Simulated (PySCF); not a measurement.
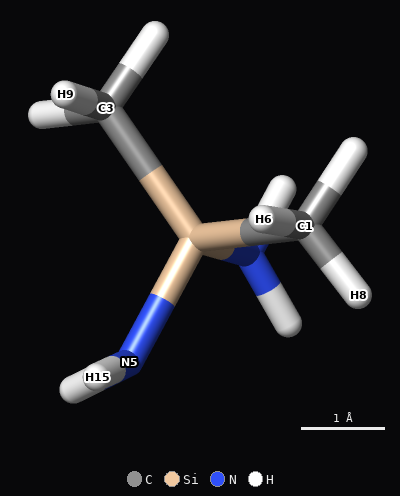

*The structure as given in the input (stick view, seen at a tilt; atoms are numbered from 1 in the order of the input).*

Bond lengths as drawn: C–H 1.05 to 1.11 Å, C–Si 1.91 to 1.94 Å, H–N 0.99 to 1.02 Å and N–Si 1.71 to 1.72 Å.

## Geometry relaxation, with input and output: C₂H₁₀N₂Si

System: C₂H₁₀N₂Si, SMILES C[Si](C)(N)N.
Method: PBE0-D3(BJ)/def2-SVP geometry optimisation, gas phase (PySCF 2.14.0).

It belongs to a series of runs on one base structure; here: constitutional isomer.

### Input
```
{"job": {"xc": "PBE0", "basis": "def2-SVP", "d3": "d3bj", "grid": 1, "shake": 0.01, "kind": "geom"}, "charge": 0, "multiplicity": 1}
C      1.720790    -0.348610     0.492870
Si    -0.148670    -0.140390     0.033770
C     -0.434450     1.544190    -0.829100
N     -0.783200    -1.314330    -1.041070
N     -1.015090    -0.429040     1.495980
H      2.015410     0.432300     1.202700
H      2.343990    -0.226470    -0.387320
H      1.910920    -1.290800     0.923270
H     -0.093500     2.372480    -0.166980
H      0.135830     1.617620    -1.741730
H     -1.472180     1.699450    -1.043320
H     -0.537780    -1.290070    -1.999420
H     -0.872440    -2.260890    -0.727260
H     -2.032940    -0.472110     1.455000
H     -0.752030     0.089280     2.325360
```

The first line tells a small driver script what to run in PySCF; the rest is the geometry in Å.

Command:
```bash
OMP_NUM_THREADS=1 python <driver script> task.json out
```

### Log
```
step   0  E = -480.73203901  max force = 0.034792
step   1  E = -480.73757045  max force = 0.010035
step   2  E = -480.73802767  max force = 0.003015
step   3  E = -480.73811169  max force = 0.001113
step   4  E = -480.73813988  max force = 0.001209
step   5  E = -480.73816500  max force = 0.000968
step   6  E = -480.73817759  max force = 0.000441
optimisation converged
```

### Trajectory as extended XYZ (Å, eV, eV/Å), 7 frames, from step=0 to step=6
```
15
Properties=species:S:1:pos:R:3:forces:R:3 step=0 energy=-13081.38509
C     1.7208   -0.3486    0.4929   -1.5103   1.7891  -0.6827
Si   -0.1487   -0.1404    0.0338    0.8991   0.4859  -0.0326
C    -0.4345    1.5442   -0.8291    1.0287  -0.3184   1.5328
N    -0.7832   -1.3143   -1.0411   -0.3911   0.0797   0.4737
N    -1.0151   -0.4290    1.4960   -0.4645   0.0892   0.3911
H     2.0154    0.4323    1.2027    0.1121   0.1335   0.2030
H     2.3440   -0.2265   -0.3873    0.3179   0.0331  -0.4752
H     1.9109   -1.2908    0.9233    0.2582  -1.6300   0.7460
H    -0.0935    2.3725   -0.1670   -0.1139  -0.2613  -0.2227
H     0.1358    1.6176   -1.7417    0.3916   0.0525  -0.7458
H    -1.4722    1.6994   -1.0433   -1.0459   0.0883  -0.2491
H    -0.5378   -1.2901   -1.9994    0.2210   0.0708  -1.1764
H    -0.8724   -2.2609   -0.7273   -0.0167  -0.5824   0.2395
H    -2.0329   -0.4721    1.4550    0.1831  -0.0023  -0.1124
H    -0.7520    0.0893    2.3254    0.1307  -0.0275   0.1108
15
Properties=species:S:1:pos:R:3:forces:R:3 step=1 energy=-13081.53560
C     1.6265   -0.2709    0.6347   -0.0145  -0.5160   0.0561
Si   -0.1572   -0.1708    0.0224    0.1907   0.2749   0.1277
C    -0.3103    1.4658   -0.9004   -0.2682  -0.0567  -0.1544
N    -0.7339   -1.3910   -1.0635    0.1218   0.0247  -0.1926
N    -1.1413   -0.3472    1.4441   -0.0199   0.0936  -0.0269
H     1.8629    0.5187    1.3668   -0.0662   0.0126  -0.0128
H     2.3295   -0.1589   -0.2063    0.0089  -0.0090  -0.0007
H     1.8298   -1.2527    1.1156   -0.0268   0.3032  -0.1215
H     0.0257    2.3101   -0.2809    0.0207   0.0077   0.0810
H     0.2858    1.4906   -1.8306   -0.0518  -0.0592   0.0691
H    -1.3674    1.6467   -1.1712    0.1456   0.0241  -0.0237
H    -0.5001   -1.3570   -2.0530   -0.0399   0.0109   0.1847
H    -0.7955   -2.3490   -0.7386    0.0036  -0.0222   0.0141
H    -2.1394   -0.1894    1.3412    0.0133  -0.0567   0.0469
H    -0.8105    0.0572    2.3146   -0.0172  -0.0320  -0.0471
15
Properties=species:S:1:pos:R:3:forces:R:3 step=2 energy=-13081.54805
C     1.6241   -0.2860    0.6315    0.0126  -0.1550  -0.0072
Si   -0.1539   -0.1570    0.0274    0.0205   0.1010   0.0539
C    -0.3235    1.4690   -0.9058   -0.0919   0.0091  -0.0020
N    -0.7184   -1.3797   -1.0602    0.0222  -0.0544  -0.0452
N    -1.1396   -0.3380    1.4471    0.0057   0.0735  -0.0336
H     1.8598    0.5048    1.3620    0.0020   0.0212   0.0016
H     2.3291   -0.1806   -0.2088   -0.0015   0.0092   0.0061
H     1.8208   -1.2595    1.1128   -0.0245   0.0632  -0.0165
H     0.0122    2.3150   -0.2850    0.0058  -0.0029   0.0025
H     0.2754    1.4819   -1.8316    0.0142  -0.0201   0.0115
H    -1.3740    1.6517   -1.1862    0.0314  -0.0010  -0.0036
H    -0.4808   -1.3420   -2.0445   -0.0094   0.0075   0.0106
H    -0.7740   -2.3388   -0.7355    0.0086   0.0015  -0.0039
H    -2.1410   -0.2015    1.3529    0.0071  -0.0389   0.0171
H    -0.8113    0.0625    2.3188   -0.0028  -0.0136   0.0086
15
Properties=species:S:1:pos:R:3:forces:R:3 step=3 energy=-13081.55033
C     1.6224   -0.2928    0.6299    0.0100   0.0260  -0.0138
Si   -0.1541   -0.1484    0.0295   -0.0351  -0.0109   0.0102
C    -0.3317    1.4727   -0.9083   -0.0003   0.0119   0.0242
N    -0.7095   -1.3764   -1.0599   -0.0049  -0.0222   0.0132
N    -1.1375   -0.3296    1.4499    0.0164   0.0572  -0.0166
H     1.8634    0.4999    1.3576    0.0151   0.0028  -0.0027
H     2.3283   -0.1938   -0.2102   -0.0004   0.0017   0.0013
H     1.8092   -1.2631    1.1143   -0.0126  -0.0273   0.0189
H     0.0027    2.3211   -0.2899   -0.0007  -0.0002  -0.0104
H     0.2726    1.4777   -1.8303    0.0166   0.0000  -0.0029
H    -1.3793    1.6535   -1.1950   -0.0103  -0.0069  -0.0023
H    -0.4728   -1.3350   -2.0436   -0.0041   0.0077  -0.0188
H    -0.7565   -2.3363   -0.7364    0.0111   0.0010  -0.0055
H    -2.1417   -0.2136    1.3632    0.0004  -0.0259   0.0022
H    -0.8107    0.0661    2.3242   -0.0012  -0.0147   0.0030
15
Properties=species:S:1:pos:R:3:forces:R:3 step=4 energy=-13081.55110
C     1.6219   -0.2939    0.6293    0.0030   0.0622  -0.0058
Si   -0.1550   -0.1439    0.0305   -0.0307  -0.0429  -0.0040
C    -0.3357    1.4748   -0.9100    0.0276   0.0059   0.0146
N    -0.7058   -1.3751   -1.0591   -0.0102   0.0002   0.0230
N    -1.1359   -0.3244    1.4515    0.0102   0.0400  -0.0070
H     1.8695    0.5001    1.3537    0.0105  -0.0047  -0.0029
H     2.3278   -0.2020   -0.2114   -0.0006  -0.0074  -0.0013
H     1.8002   -1.2635    1.1178   -0.0036  -0.0311   0.0165
H    -0.0038    2.3259   -0.2939   -0.0055   0.0004  -0.0066
H     0.2732    1.4764   -1.8292    0.0066   0.0065  -0.0032
H    -1.3825    1.6521   -1.2010   -0.0135  -0.0053  -0.0027
H    -0.4733   -1.3296   -2.0437   -0.0050   0.0065  -0.0138
H    -0.7436   -2.3360   -0.7375    0.0106  -0.0013  -0.0058
H    -2.1421   -0.2252    1.3698    0.0006  -0.0175  -0.0031
H    -0.8102    0.0663    2.3283    0.0001  -0.0115   0.0020
15
Properties=species:S:1:pos:R:3:forces:R:3 step=5 energy=-13081.55178
C     1.6216   -0.2921    0.6290   -0.0045   0.0498   0.0056
Si   -0.1561   -0.1395    0.0318   -0.0076  -0.0436  -0.0112
C    -0.3393    1.4765   -0.9124    0.0355  -0.0041  -0.0041
N    -0.7031   -1.3738   -1.0572   -0.0105   0.0154   0.0199
N    -1.1335   -0.3183    1.4536    0.0010   0.0166   0.0049
H     1.8792    0.5044    1.3472   -0.0006  -0.0059  -0.0024
H     2.3270   -0.2130   -0.2134   -0.0005  -0.0135  -0.0035
H     1.7896   -1.2606    1.1249    0.0070  -0.0117   0.0050
H    -0.0137    2.3314   -0.2988   -0.0095   0.0011   0.0030
H     0.2758    1.4764   -1.8278   -0.0048   0.0085  -0.0008
H    -1.3854    1.6475   -1.2101   -0.0077  -0.0007  -0.0025
H    -0.4806   -1.3203   -2.0440   -0.0061   0.0047  -0.0027
H    -0.7252   -2.3365   -0.7401    0.0076  -0.0038  -0.0057
H    -2.1419   -0.2442    1.3780    0.0001  -0.0067  -0.0060
H    -0.8097    0.0643    2.3343    0.0005  -0.0060   0.0005
15
Properties=species:S:1:pos:R:3:forces:R:3 step=6 energy=-13081.55213
C     1.6222   -0.2887    0.6291   -0.0065   0.0128   0.0077
Si   -0.1564   -0.1382    0.0328    0.0078  -0.0214  -0.0090
C    -0.3407    1.4762   -0.9142    0.0227  -0.0073  -0.0125
N    -0.7029   -1.3733   -1.0553   -0.0062   0.0117   0.0110
N    -1.1316   -0.3152    1.4551   -0.0027   0.0020   0.0089
H     1.8853    0.5113    1.3412   -0.0064  -0.0007  -0.0023
H     2.3265   -0.2206   -0.2152   -0.0004  -0.0094  -0.0029
H     1.7859   -1.2549    1.1321    0.0100   0.0050  -0.0016
H    -0.0221    2.3335   -0.3005   -0.0090   0.0007   0.0075
H     0.2789    1.4780   -1.8268   -0.0068   0.0061   0.0018
H    -1.3864    1.6420   -1.2172   -0.0011   0.0016  -0.0015
H    -0.4911   -1.3124   -2.0441   -0.0054   0.0036   0.0031
H    -0.7122   -2.3380   -0.7435    0.0042  -0.0033  -0.0051
H    -2.1412   -0.2589    1.3824   -0.0001  -0.0001  -0.0052
H    -0.8095    0.0613    2.3387   -0.0002  -0.0013   0.0000
```

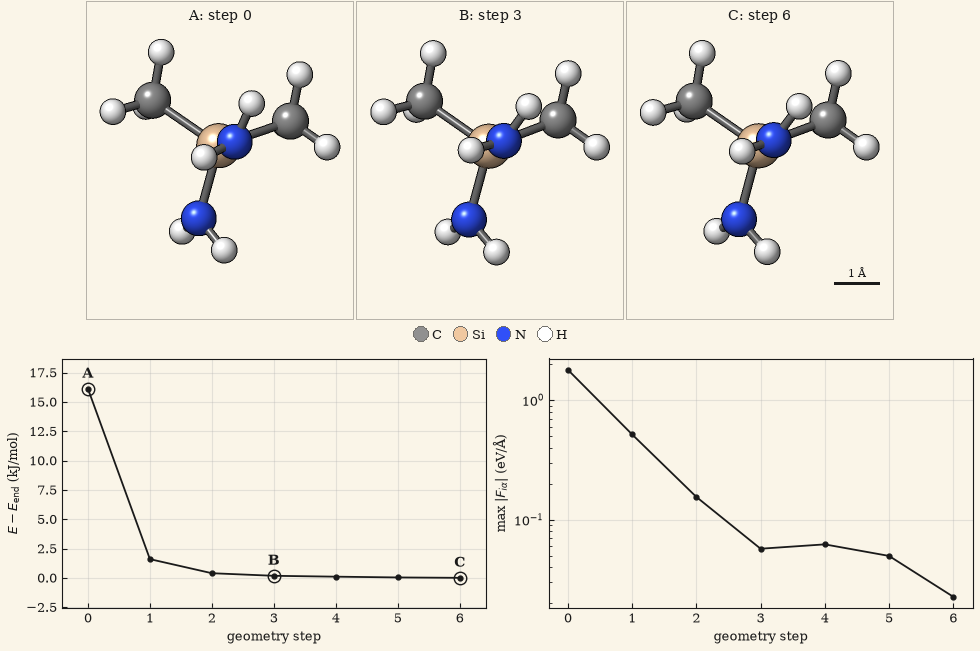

*Frames of the relaxation (ball-and-stick view, seen at a tilt) above the curves, on which the letters mark them (steps are counted from 0).*

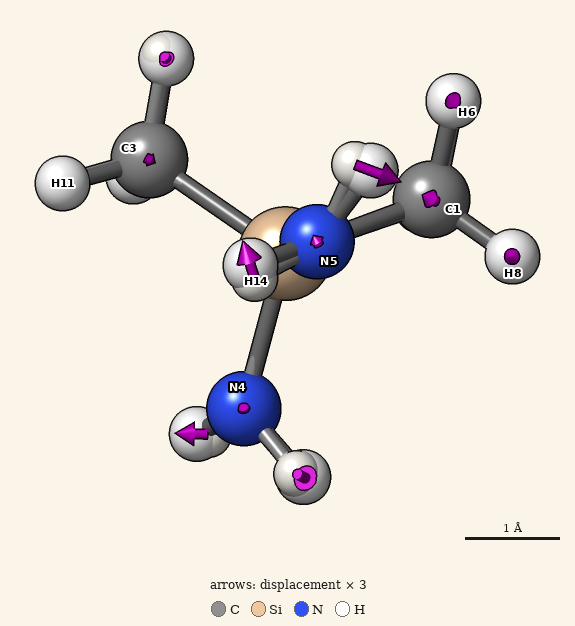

*Start (faint) and end (solid) with the displacements as pink arrows, magnified 3 times (ball-and-stick view, seen at a tilt). The two geometries are laid on each other by the best rigid fit.*

The atom that moves furthest after the best rigid fit is H15 (0.18 Å). By element the largest moves are H 0.18 Å, C 0.08 Å, N 0.05 Å, Si 0.01 Å. Distances before and after: C1–Si2 1.936 → 1.882 Å, C1–H8 1.053 → 1.102 Å, Si2–C3 1.914 → 1.881 Å, C3–H11 1.071 → 1.101 Å. Among the angles that change: H14–N5–H15 108.3° → 111.0°, Si2–C1–H6 109.7° → 111.8°. Over 6 geometry steps the energy falls by 16.1 kJ/mol. Largest force component: 1.8 eV/Å at the start, 0.023 eV/Å at the end. (Atoms are counted from 1 in the order of the input.)

### Summary

| quantity | value |
| --- | --- |
| outcome | converged |
| total energy | −480.738178 hartree |
| dipole moment | 0.03 D |
| point group | C2 |
| hardware | 1 CPU thread, shared host |
| wall time | 39 s |
| peak memory | 0.5 GiB |

Hardware used: one thread of Arm Neoverse V1. The machine was shared with other jobs.
